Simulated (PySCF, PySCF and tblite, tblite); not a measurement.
# C3H5BrF2O: conformers and averaged spectra, part 2 of 2

PySCF and tblite. Atoms count from 0.

## Step 6: Boltzmann average: properties at B97-2/pcSseg-1 in acetone

The job: settings as JSON, then the geometry in Å.

```
{"job": {"study": "conf", "smiles": "COC(F)(F)CBr", "search": {"seed": 2613, "n_embed": 90, "ff_keep": 18, "window": 1.0, "nmax": 6, "temps": [180, 200, 298.15, 350, 600], "t_ref": 298.15, "order": 0.0005, "w0": 50.0}, "level": {"nmr": {"xc": "B97-2", "basis": "pcSseg-1", "solvent": "acetone"}, "sp": {"xc": "B3LYP", "basis": "def2-SVP", "solvent": "acetone"}, "j": {"xc": "B3LYP", "basis": {"default": "6-31G*", "H": "pcJ-1", "F": "pcJ-1"}, "nuclei": ["H", "F", "P", "Si", "B"]}}, "kind": "conf"}, "charge": 0, "multiplicity": 1}
C     -1.767749    -0.597673     0.083887
O     -0.338512    -0.639993     0.033647
C      0.268646     0.447981    -0.441548
F     -0.188155     0.796741    -1.681924
F     -0.021286     1.563024     0.315498
C      1.778687     0.275045    -0.461106
Br     2.234681    -1.347452    -1.384713
H     -2.100545     0.218289     0.727891
H     -2.180607    -0.475439    -0.918859
H     -2.064477    -1.555629     0.500365
H      2.238904     1.114537    -0.980455
H      2.141609     0.199884     0.562563
```

Log:

```text
conformer  sym    E(xTB)   E(DFT)   G(298.15 K)  weight  dipole/D
    1     C1      0.000    0.000    0.000   1.0000    1.665

mean shielding (ppm) by class
class atoms           180 K      200 K   298.15 K      350 K      600 K
  0 C  0            133.302    133.302    133.302    133.302    133.302
  1 O  1            240.891    240.891    240.891    240.891    240.891
  2 C  2              55.23      55.23      55.23      55.23      55.23
  3 F  3,4          276.215    276.215    276.215    276.215    276.215
  4 C  5            141.072    141.072    141.072    141.072    141.072
  5 Br 6            2383.12    2383.12    2383.12    2383.12    2383.12
  6 H  7,8,9         27.761     27.761     27.761     27.761     27.761
  7 H  10,11         27.801     27.801     27.801     27.801     27.801
```

Run time: 99 s. Hardware: 1 thread of Intel Xeon Platinum 8375C at 2.90GHz, shared host. This counts the runs that the step sums up.

The search (ETKDG and KDG, MMFF94s, GFN2-xTB) embedded 90 structures, kept 4 distinct ones after the force field and 2 after xTB; 1 was carried on (window 1.0 kcal/mol at the search's own energies). Energies: B3LYP/def2-SVP in acetone with D3(BJ).

Conformer by conformer (298 K):

| no. | group | mirror pair | ΔE xTB | ΔE DFT | ΔG | weight (%) | μ (D) | C0–O1–C2–F3 (°) | F3–C2–C5–Br6 (°) | A, B, C (GHz) |
| --- | --- | --- | --- | --- | --- | --- | --- | --- | --- | --- |
| 1 | C1 | yes | 0.00 | 0.00 | 0.00 | 100.0 | 1.67 | -55 | -73 | 3.33, 0.98, 0.89 |

Energies in kcal/mol. ΔG holds xTB vibrations and rotation, symmetry numbers and mirror pairs.

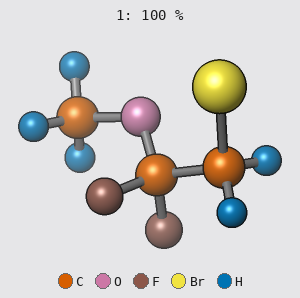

The one conformer.

Shifts against references run at the same level (¹³C TMS 187.1, ¹H TMS 31.80 ppm of shielding), by class of atoms, at 298 K:

| atoms | environment | average |
| --- | --- | --- |
| C2 | fully substituted sp3 carbon bonded to 2 F and O | 131.8 |
| C0 | methyl carbon bonded to O | 53.8 |
| C5 | sp3 CH2 bonded to Br | 46.0 |
| H7, H8, H9 | hydrogen on a methyl carbon bonded to O | 4.04 |
| H10, H11 | hydrogen on an sp3 CH2 bonded to Br | 4.00 |
| O1 | ether oxygen | 240.9 (σ) |
| F3, F4 | fluorine of a CF2 group | 276.2 (σ) |
| Br6 | bromine bonded to C | 2383 (σ) |

Couplings (Hz, B3LYP/6-31G*+pcJ-1; one pair named for each class), from conformers that hold 100 % of the weight:

| pair | bonds | average |
| --- | --- | --- |
| F3–F4 | 2 | 95.8 |
| H10–H11 | 2 | -11.4 |
| H7–H8 | 2 | -11.3 |
| F3–H11 | 3 | 11.4 |
| F3–H10 | 3 | 3.3 |
| F3–H7 | 4 | 0.8 |

## Step 7: Shieldings, conformer 1: PW91/pcSseg-1

The job: settings as JSON, then the geometry in Å.

```
{"job": {"xc": "PW91", "basis": "pcSseg-1", "grid": 1, "kind": "nmr", "pop": false}, "charge": 0, "multiplicity": 1}
C     -1.767749    -0.597673     0.083887
O     -0.338512    -0.639993     0.033647
C      0.268646     0.447981    -0.441548
F     -0.188155     0.796741    -1.681924
F     -0.021286     1.563024     0.315498
C      1.778687     0.275045    -0.461106
Br     2.234681    -1.347452    -1.384713
H     -2.100545     0.218289     0.727891
H     -2.180607    -0.475439    -0.918859
H     -2.064477    -1.555629     0.500365
H      2.238904     1.114537    -0.980455
H      2.141609     0.199884     0.562563
```

Log:

```text
final grid: 51016 points
cycle   1  E = -2965.9663795242  dE = -3.301e-01  |g| = 1.240e+00  |ddm| = 3.091e+00
cycle   2  E = -2965.6245728771  dE =  3.418e-01  |g| = 1.813e+00  |ddm| = 1.585e+00
cycle   3  E = -2966.1072661381  dE = -4.827e-01  |g| = 3.240e-01  |ddm| = 1.193e+00
cycle   4  E = -2966.1221504848  dE = -1.488e-02  |g| = 1.007e-01  |ddm| = 2.018e-01
cycle   5  E = -2966.1234655954  dE = -1.315e-03  |g| = 4.044e-02  |ddm| = 1.014e-01
cycle   6  E = -2966.1238372797  dE = -3.717e-04  |g| = 6.841e-03  |ddm| = 3.952e-02
cycle   7  E = -2966.1238457022  dE = -8.422e-06  |g| = 2.289e-03  |ddm| = 7.005e-03
cycle   8  E = -2966.1238466321  dE = -9.299e-07  |g| = 9.239e-04  |ddm| = 2.245e-03
cycle   9  E = -2966.1238467873  dE = -1.551e-07  |g| = 1.998e-04  |ddm| = 7.449e-04
cycle  10  E = -2966.1238467952  dE = -7.959e-09  |g| = 4.827e-05  |ddm| = 1.646e-04
cycle  11  E = -2966.1238467957  dE = -4.602e-10  |g| = 1.857e-05  |ddm| = 6.330e-05
converged SCF energy = -2966.1238467957

GIAO shielding tensors (ppm)
atom      isotropic    diamagn.    paramagn.     s11        s22        s33       span
  0 C      128.258     244.032    -115.774     97.970    104.646    182.157     84.187
  1 O      227.624     398.133    -170.509    169.339    236.444    277.089    107.750
  2 C       44.254     241.196    -196.942     29.790     49.109     53.863     24.073
  3 F      257.705     475.223    -217.518    153.075    283.553    336.489    183.414
  4 F      254.227     476.704    -222.477    125.309    290.448    346.923    221.614
  5 C      135.301     246.966    -111.665    110.827    137.951    157.124     46.297
  6 Br    2262.412    3120.919    -858.507   1771.849   1993.773   3021.616   1249.767
  7 H       27.646      29.052      -1.406     22.950     25.674     34.316     11.366
  8 H       27.589      28.548      -0.959     22.952     25.764     34.051     11.099
  9 H       27.916      28.466      -0.550     23.786     25.829     34.133     10.347
 10 H       27.941      27.382       0.559     21.689     27.461     34.672     12.983
 11 H       27.998      28.659      -0.660     21.832     27.556     34.608     12.776
```

Wall time 26 s (1 thread of Intel Xeon Platinum 8375C at 2.90GHz, shared host); peak memory 0.7 GiB.

Key values: HOMO -6.73 eV, LUMO -1.15 eV; dipole 1.44 D.

## Step 8: Single-point energy, conformer 1: revPBE/pcseg-1

The job, as its differences from that of step 7:

```diff
@@ -1,2 +1,2 @@
-{"job": {"xc": "PW91", "basis": "pcSseg-1", "grid": 1, "kind": "nmr", "pop": false}, "charge": 0, "multiplicity": 1}
+{"job": {"xc": "revPBE", "basis": "pcseg-1", "kind": "sp"}, "charge": 0, "multiplicity": 1}
 C     -1.767749    -0.597673     0.083887
```

Log:

```text
coarse grid: 51016 points
cycle   1  E = -2965.5616577813  dE = -2.714e-01  |g| = 7.977e-01  |ddm| = 3.441e+00
cycle   2  E = -2965.2992762601  dE =  2.624e-01  |g| = 1.480e+00  |ddm| = 1.552e+00
cycle   3  E = -2965.6736356884  dE = -3.744e-01  |g| = 9.350e-02  |ddm| = 1.024e+00
cycle   4  E = -2965.6748520927  dE = -1.216e-03  |g| = 5.902e-02  |ddm| = 1.241e-01
cycle   5  E = -2965.6756174117  dE = -7.653e-04  |g| = 1.422e-02  |ddm| = 6.454e-02
cycle   6  E = -2965.6756654927  dE = -4.808e-05  |g| = 3.505e-03  |ddm| = 1.930e-02
cycle   7  E = -2965.6756680554  dE = -2.563e-06  |g| = 1.208e-03  |ddm| = 4.038e-03
final grid: 107976 points
cycle   8  E = -2965.6755867710  dE =  7.826e-07  |g| = 2.413e-03  |ddm| = 3.636e-03
cycle   9  E = -2965.6755831617  dE =  3.609e-06  |g| = 4.984e-03  |ddm| = 5.931e-03
cycle  10  E = -2965.6755879025  dE = -4.741e-06  |g| = 2.293e-04  |ddm| = 3.921e-03
cycle  11  E = -2965.6755879145  dE = -1.200e-08  |g| = 4.229e-05  |ddm| = 2.289e-04
cycle  12  E = -2965.6755879149  dE = -3.274e-10  |g| = 1.058e-05  |ddm| = 3.814e-05
converged SCF energy = -2965.6755879149
```

Run time: 19 s. Hardware: 1 thread of Intel Xeon Platinum 8375C at 2.90GHz, shared host; peak memory 0.7 GiB.

Key values: HOMO -6.64 eV, LUMO -0.96 eV; dipole 1.45 D.

## Step 9: The ensemble: properties at PW91/pcSseg-1

The job: settings as JSON, then the geometry in Å.

```
{"job": {"study": "conf", "smiles": "COC(F)(F)CBr", "search": {"seed": 2613, "n_embed": 90, "ff_keep": 18, "window": 1.0, "nmax": 6, "temps": [180, 200, 298.15, 350, 600], "t_ref": 298.15, "order": 0.0005, "w0": 50.0}, "level": {"nmr": {"xc": "PW91", "basis": "pcSseg-1", "grid": 1}, "sp": {"xc": "revPBE", "basis": "pcseg-1"}, "change": "PW91/pcSseg-1; energies revPBE/pcseg-1; grid level 1", "top": 4}, "kind": "conf"}, "charge": 0, "multiplicity": 1}
C     -1.767749    -0.597673     0.083887
O     -0.338512    -0.639993     0.033647
C      0.268646     0.447981    -0.441548
F     -0.188155     0.796741    -1.681924
F     -0.021286     1.563024     0.315498
C      1.778687     0.275045    -0.461106
Br     2.234681    -1.347452    -1.384713
H     -2.100545     0.218289     0.727891
H     -2.180607    -0.475439    -0.918859
H     -2.064477    -1.555629     0.500365
H      2.238904     1.114537    -0.980455
H      2.141609     0.199884     0.562563
```

Log:

```text
conformer  sym    E(xTB)   E(DFT)   G(298.15 K)  weight  dipole/D
    1     C1      0.000    0.000    0.000   1.0000    1.455

mean shielding (ppm) by class
class atoms           180 K      200 K   298.15 K      350 K      600 K
  0 C  0            128.258    128.258    128.258    128.258    128.258
  1 O  1            227.624    227.624    227.624    227.624    227.624
  2 C  2             44.254     44.254     44.254     44.254     44.254
  3 F  3,4          255.966    255.966    255.966    255.966    255.966
  4 C  5              135.3      135.3      135.3      135.3      135.3
  5 Br 6           2262.412   2262.412   2262.412   2262.412   2262.412
  6 H  7,8,9         27.717     27.717     27.717     27.717     27.717
  7 H  10,11          27.97      27.97      27.97      27.97      27.97
```

Run time: 45 s. Hardware: 1 thread of Intel Xeon Platinum 8375C at 2.90GHz, shared host. This counts the runs that the step sums up.

Against the first level, at 298 K (shieldings, ppm; largest changes first):

| atoms | B97-2/pcSseg-1 in acetone | PW91/pcSseg-1 | change |
| --- | --- | --- | --- |
| Br6 | 2383 | 2262 | -121 |
| F3, F4 | 276.2 | 256.0 | -20.2 |
| O1 | 240.9 | 227.6 | -13.3 |
| C2 | 55.2 | 44.3 | -11.0 |
| C5 | 141.1 | 135.3 | -5.8 |
| C0 | 133.3 | 128.3 | -5.0 |
| H10, H11 | 27.80 | 27.97 | +0.17 |
| H7, H8, H9 | 27.76 | 27.72 | -0.04 |

Weights: from B3LYP/def2-SVP in acetone energies 1: 100 %; from revPBE/pcseg-1 energies 1: 100 % (with a dispersion term where the level has one and the same thermal terms, so they don't follow from the SCF energies alone). Times: 99 s and 45 s.

## Step 10: Results

What follows sums up all 2 parts.

| quantity | value |
| --- | --- |
| conformers | 1; the first in weight is no. 1 (C1), 100 % at 298 K |
| root-mean-square dipole | 1.67 D |
| averaged ¹³C shifts (B97-2/pcSseg-1 in acetone) | 131.8, 53.8, 46.0 ppm |
| averaged ¹H shifts (B97-2/pcSseg-1 in acetone) | 4.04, 4.00 ppm |

In words: The search found one conformer in the window, so the averages are its own values. Spin-orbit coupling is left out, which matters at and beside the heavy atoms. Between B97-2/pcSseg-1 in acetone and PW91/pcSseg-1, Br6 changes most, by 121 ppm of raw shielding.
